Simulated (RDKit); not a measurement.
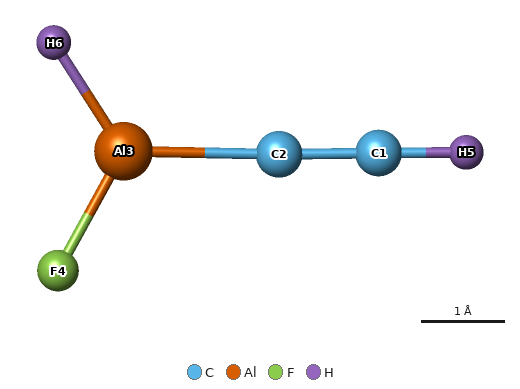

*The structure (ball-and-stick view, seen on its broad side; atoms are numbered from 1 in the order of the input). Sticks mark near contacts.*

**Property calculation, with input and output: C2H2AlF**

- system: C2H2AlF
- method: EHT (RDKit 2026.09.1)

The geometry comes from this level: PBE0-D4/def2-TZVP.

## Input (run.py)
```python
import json
import numpy as np
from rdkit import Chem
from rdkit.Chem import AllChem
from rdkit.Chem import rdDetermineBonds
from rdkit.Chem import rdEHTTools

mol = Chem.MolFromXYZFile("mol.xyz")
symbols = [a.GetSymbol() for a in mol.GetAtoms()]
start = mol.GetConformer().GetPositions().copy()

ok, res = rdEHTTools.RunMol(mol, keepOverlapAndHamiltonianMatrices=True)
if not ok:
    raise RuntimeError("the extended Hueckel run failed")
eps = np.array(res.GetOrbitalEnergies())
nel = res.numElectrons
homo = (nel + 1) // 2 - 1
print(f"{res.numOrbitals} orbitals, {nel} valence electrons, sum of one-electron energies {res.totalEnergy:.4f} eV")
for i in range(max(0, homo - 8), min(len(eps), homo + 6)):
    print(f"{i + 1:4d} {eps[i]:10.4f} eV", "(HOMO)" if i == homo else "(LUMO)" if i == homo + 1 else "")
q = np.array(res.GetAtomicCharges())
print("Mulliken charges:", " ".join(f"{a}{i + 1}={c:+.3f}" for i, (a, c) in enumerate(zip(symbols, q))))
op = res.GetReducedOverlapPopulationMatrix()
pairs = [(k, i, op[i * (i + 1) // 2 + k]) for i in range(len(symbols)) for k in range(i) if abs(op[i * (i + 1) // 2 + k]) > 0.1]
print("reduced overlap populations above 0.1")
for k, i, p in pairs:
    print(f"  {symbols[k]}{k + 1}-{symbols[i]}{i + 1} {p:7.3f}")
json.dump(dict(symbols=symbols, start=start.tolist(), energy=res.totalEnergy * 23.060548, homo=eps[homo], lumo=eps[homo + 1] if homo + 1 < len(eps) else None, orbital_energies=eps.round(4).tolist(), charges_mulliken=q.tolist(), bond_orders=[[k + 1, i + 1, round(p, 4)] for k, i, p in pairs], nel=nel), open("results.json", "w"))
```

## File mol.xyz
```
6

C      1.661900    -0.284800    -0.787000
C      0.576900    -0.111600    -0.280500
Al    -1.100200     0.209700     0.538100
F     -2.307600    -0.871400     0.253900
H      2.617000    -0.441700    -1.236000
H     -1.405900     1.435700     1.465300
```

Run on 1 thread of AMD EPYC (Zen 3), 64 GiB of memory available, shared host.

Command:
```bash
python run.py
```

## Log
```
18 orbitals, 20 valence electrons, sum of one-electron energies -395.9131 eV
   2   -27.1110 eV
   3   -19.3743 eV
   4   -18.1932 eV
   5   -18.1531 eV
   6   -18.1289 eV
   7   -15.4461 eV
   8   -13.7957 eV
   9   -13.5578 eV
  10   -13.5191 eV (HOMO)
  11    -7.8697 eV (LUMO)
  12    -7.2275 eV
  13    -4.4300 eV
  14     6.9555 eV
  15    11.2818 eV
Mulliken charges: C1=-0.118 C2=-0.485 Al3=+1.676 F4=-0.775 H5=+0.112 H6=-0.409
reduced overlap populations above 0.1
  C1-C2   1.929
  C2-Al3   0.630
  Al3-F4   0.336
  C1-H5   0.786
  Al3-H6   0.664
```

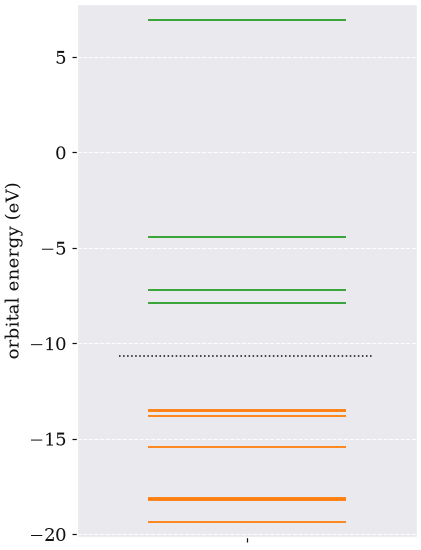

*Orbital energies near the frontier; the dotted line parts filled from empty levels, and levels within 0.02 eV of each other stand side by side.*

Highest filled −13.52 eV, lowest empty −7.87 eV, 5.65 eV apart.

## Results in brief

- outcome: converged
- total energy: −14.549537 hartree
- HOMO: −13.52 eV
- LUMO: −7.87 eV
- peak memory: 0.071 GiB

Cost: the RDKit run behind this (6 atoms in its input) needed 0.27 s of wall time on one thread of AMD EPYC 7R43 (Zen 3). The machine was shared with other jobs.
